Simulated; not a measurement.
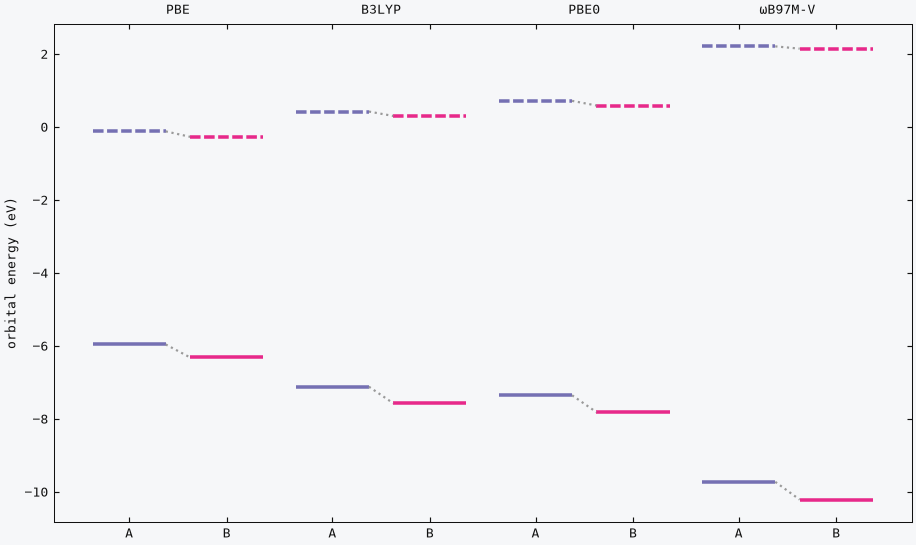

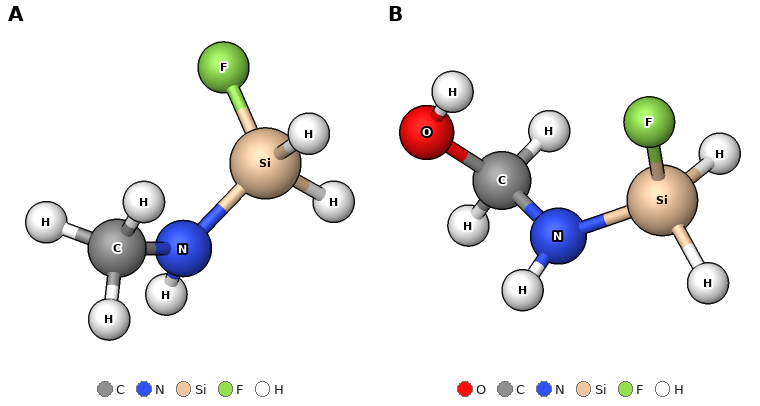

One change: A, CH₆FNSi (SMILES CN[SiH2]F), becomes B, CH₆FNOSi (SMILES OCN[SiH2]F). H on C is replaced by OH. HOMO (solid) and LUMO (dashed) computed in def2-TZVPP at PBE0-D4/def2-TZVP geometries, both minima by their frequencies, gas phase. Empty levels above zero depend strongly on the basis.

Q: What does the change do to HOMO and LUMO?

A: PBE: the HOMO falls by 0.36 eV, the LUMO falls by 0.15 eV, and the separation goes from 5.84 to 6.05 eV. B3LYP: the HOMO falls by 0.45 eV, the LUMO falls by 0.12 eV, and the separation goes from 7.54 to 7.87 eV. PBE0: the HOMO falls by 0.46 eV, the LUMO falls by 0.13 eV, and the separation goes from 8.07 to 8.40 eV. ωB97M-V: the HOMO falls by 0.49 eV, the LUMO falls by 0.06 eV, and the separation goes from 11.93 to 12.36 eV.

Q: Do the functionals agree on the effect?

A: They agree on the direction for both levels; the HOMO shift lies between −0.49 and −0.36 eV and the LUMO shift between −0.15 and −0.06 eV, while the separations themselves differ by up to 6.3 eV between functionals.

Caveats: one conformer of each flexible molecule.
